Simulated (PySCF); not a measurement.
# C5H9NO2: excited-state calculation

C5H9NO2, computed with TDDFT PBE0/def2-SVPD, vertical, gas phase, core orbitals frozen in the response (PySCF 2.14.0).

The geometry comes from this level: GFN2-xTB.

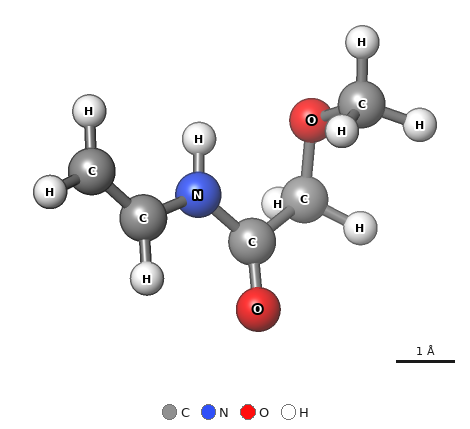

**Figure 1.** The structure (ball-and-stick view, seen at a tilt).

The input
```
{"job": {"kind": "uv", "xc": "PBE0", "basis": "def2-SVPD", "nstates": 6, "ntriplets": 2}, "charge": 0, "multiplicity": 1}
C     -2.778993     1.218441    -0.272917
C     -2.101367     0.366670     0.480253
N     -0.861943    -0.144869     0.133025
C     -0.146670    -1.007668     0.898679
O     -0.508447    -1.440229     1.969457
C      1.180186    -1.405190     0.242146
O      1.686813    -0.425256    -0.634513
C      2.292948     0.659844     0.031646
H     -3.737428     1.590021     0.035514
H     -2.399748     1.567695    -1.219002
H     -2.458655    -0.000332     1.431672
H     -0.449282     0.145302    -0.746012
H      1.902646    -1.658855     1.028007
H      1.001003    -2.298161    -0.365600
H      3.147054     0.324204     0.630002
H      2.638790     1.341375    -0.742982
H      1.586097     1.179040     0.688561
```

The first line tells a small driver script what to run in PySCF; the rest is the geometry in Å.

Machine: 1 CPU thread, shared host.

Run as:
```bash
OMP_NUM_THREADS=1 python <driver script> task.json out
```

Output
```
coarse grid: 14248 points
cycle   1  E = -400.1678729158  dE =  1.206e+00  |g| = 9.139e-01  |ddm| = 6.752e+00
cycle   2  E = -399.6367030693  dE =  5.312e-01  |g| = 1.875e+00  |ddm| = 3.747e+00
cycle   3  E = -400.3289990709  dE = -6.923e-01  |g| = 2.185e-01  |ddm| = 2.640e+00
cycle   4  E = -400.3374155531  dE = -8.416e-03  |g| = 1.038e-01  |ddm| = 4.006e-01
cycle   5  E = -400.3394309282  dE = -2.015e-03  |g| = 2.330e-02  |ddm| = 1.403e-01
cycle   6  E = -400.3395514701  dE = -1.205e-04  |g| = 5.061e-03  |ddm| = 3.925e-02
cycle   7  E = -400.3395559221  dE = -4.452e-06  |g| = 1.953e-03  |ddm| = 9.789e-03
final grid: 137800 points
cycle   8  E = -400.4050587555  dE = -2.201e-05  |g| = 1.535e-02  |ddm| = 1.561e-01
cycle   9  E = -400.4049534269  dE =  1.053e-04  |g| = 2.785e-02  |ddm| = 4.864e-02
cycle  10  E = -400.4051041131  dE = -1.507e-04  |g| = 3.243e-03  |ddm| = 3.237e-02
cycle  11  E = -400.4051061775  dE = -2.064e-06  |g| = 4.559e-04  |ddm| = 3.898e-03
cycle  12  E = -400.4051062163  dE = -3.880e-08  |g| = 1.422e-04  |ddm| = 7.548e-04
cycle  13  E = -400.4051062205  dE = -4.227e-09  |g| = 3.637e-05  |ddm| = 2.955e-04
cycle  14  E = -400.4051062208  dE = -2.901e-10  |g| = 1.209e-05  |ddm| = 8.313e-05
```

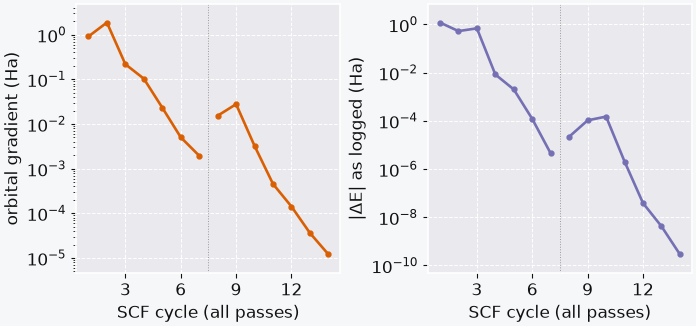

**Figure 2.** Convergence of the self-consistent field: orbital gradient and size of the energy change against the SCF cycle. The dotted line marks the change from a coarse to the final integration grid. The first 7 cycles use a coarse grid, the final grid takes over at cycle 8, and the field converges after 14 cycles in all.

```
converged SCF energy = -400.4051062208

Static polarisability (au): isotropic 80.662, principal 59.624 76.078 106.283

Singlet excitations
state   eV       nm        f      main configurations
  1   5.1864    239.1   0.00122   H-1->L 0.89
  2   5.8281    212.7   0.46902   H->L 0.94
  3   6.2439    198.6   0.03808   H->L+1 0.88
  4   6.8176    181.9   0.02962   H-1->L+1 0.88
  5   6.9458    178.5   0.02310   H-2->L 0.43, H->L+2 0.36
  6   6.9532    178.3   0.00692   H->L+2 0.40, H-2->L 0.34, H->L+3 0.09

Triplet excitations (Tamm-Dancoff, eV): 3.8420 4.7507
```

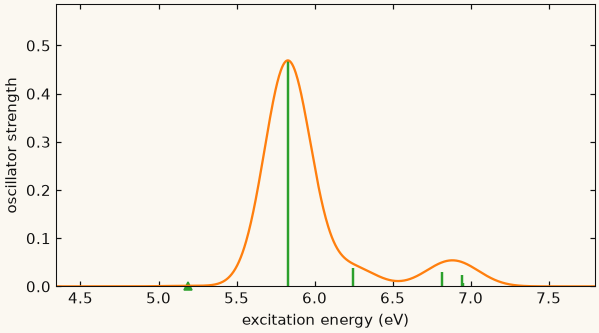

**Figure 3.** Computed excitations as sticks (degenerate states added up, dark ones marked on the axis), with a Gaussian envelope of 0.35 eV full width at half maximum, scaled to the tallest. Of the 6 states the lowest lies at 5.19 eV (f = 0.001); the strongest line is at 5.83 eV, or 213 nm (f = 0.469).

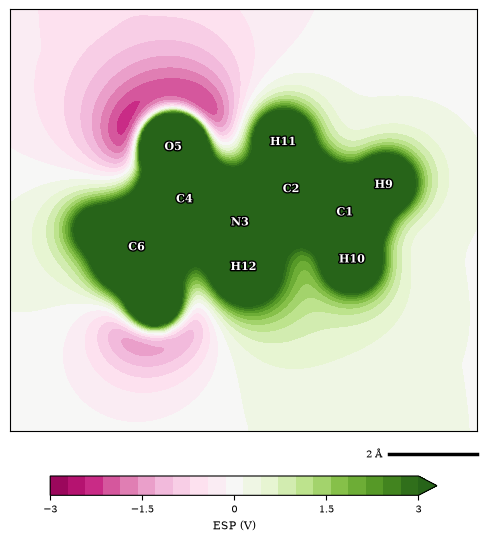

**Figure 4.** Electrostatic potential on the plane of atoms C1, C2 and H11.

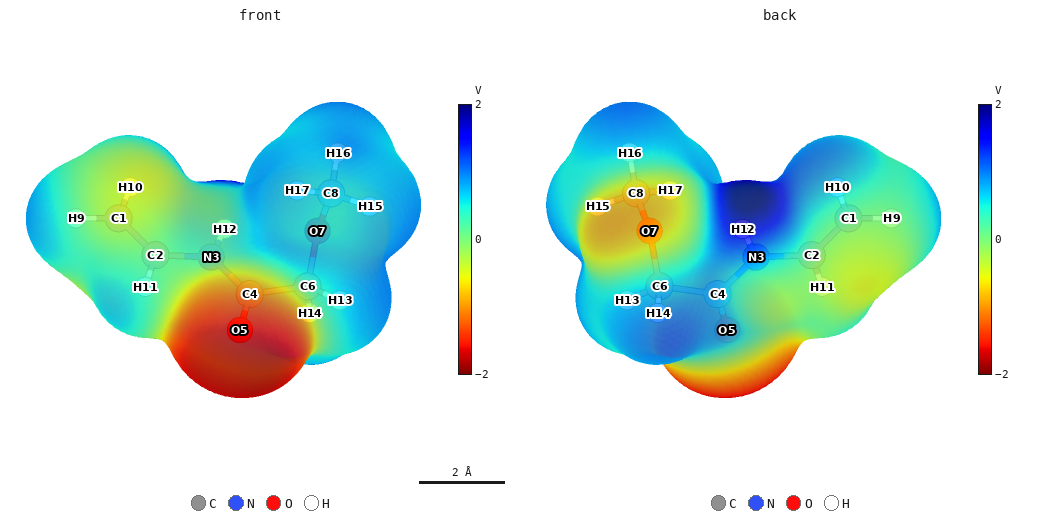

**Figure 5.** The molecular electrostatic potential painted on the density surface at 0.002 e/bohr³, seen face on and from behind; red is negative and blue positive. Its dipole moment is 2.88 D.

Results in brief

| quantity | value |
| --- | --- |
| outcome | converged |
| total energy | −400.405106 hartree |
| HOMO | −6.85 eV |
| LUMO | −0.49 eV |
| dipole moment | 2.88 D |
| mean polarisability | 80.66 a.u. |
| lowest singlet excitation | 5.19 eV |
| wall time | 50 s |
| peak memory | 0.95 GiB |

Hardware used: one thread of Arm Neoverse V2. The machine was shared with other jobs.
